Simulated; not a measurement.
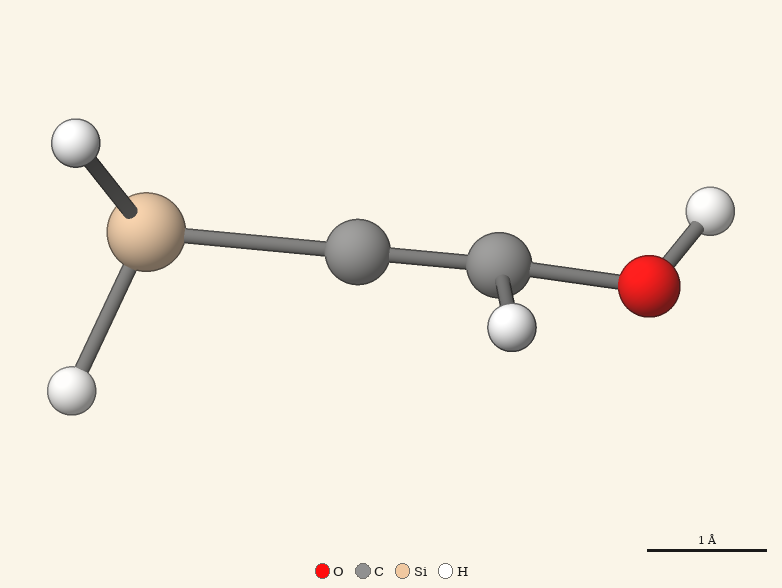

Starting geometry of the run.

The calculation was set up as follows.

```yaml
crystal:
  periodic: [false, false, false]
  atoms:
    - {symbol: O, position_ang: [2.588443, 0.901642, 0.444457]}
    - {symbol: C, position_ang: [1.379843, 0.480946, 0.241798]}
    - {symbol: C, position_ang: [0.258626, 0.049198, 0.113262]}
    - {symbol: Si, position_ang: [-1.417610, -0.598196, -0.090094]}
    - {symbol: H, position_ang: [2.857718, 1.511061, -0.253867]}
    - {symbol: H, position_ang: [-2.372938, 0.140157, 0.774977]}
    - {symbol: H, position_ang: [1.596760, 0.337526, 1.269406]}
    - {symbol: H, position_ang: [-1.453431, -2.037013, 0.275448]}
basis:
  gaussian: {orbitals: def2-SVP}
hamiltonian: {xc: pbe, dispersion: d4}
relax: {f_tol: 0.03, max_steps: 250}
```

It was started with:

```sh
dft run in.yaml --threads 2 --pin off --events-out ev --progress --plain --max-ram 4352MiB
```

Output (its end):

```
mean field -12046.57131498 eV, -442.7033303662 hartree, gradient 1.1e-5 eV, S^2 0.000000; 1 other end points of the search recorded, 0 dependent functions left out
the calculation of the forces begins
reference -12046.57134665 eV, -442.7033315300 hartree; 19, 19 occupied and 61, 61 virtual orbitals, 887 factors
Total energy: -12046.71519326 eV, -442.7086177956 hartree
Atom 0 at     2.464147     1.063494     0.077144 Å, force     0.003663    -0.004558     0.024474 eV/Å
Atom 1 at     1.582330     0.439558     0.900023 Å, force    -0.003468     0.008073    -0.010075 eV/Å
Atom 2 at     0.364015     0.000628     0.579415 Å, force     0.027809     0.010231     0.005260 eV/Å
Atom 3 at    -1.179069    -0.550777     0.164980 Å, force    -0.022489    -0.003298    -0.004749 eV/Å
Atom 4 at     2.032555     1.130051    -0.800209 Å, force    -0.010796     0.000031    -0.020313 eV/Å
Atom 5 at    -2.404905     0.298592     0.295410 Å, force     0.002734    -0.001167    -0.001168 eV/Å
Atom 6 at     2.011639     0.334214     1.915107 Å, force     0.002996    -0.005838     0.006075 eV/Å
Atom 7 at    -1.433302    -1.930439    -0.356484 Å, force    -0.000449    -0.003474     0.000496 eV/Å
Dipole moment:    -0.128507    -0.007448    -0.165374 e Å
```

Cost: the run behind this (8 atoms in its input) took 26 s (wall time) on 2 threads of Arm Neoverse N1. The host was shared with other jobs. The program was a development build.
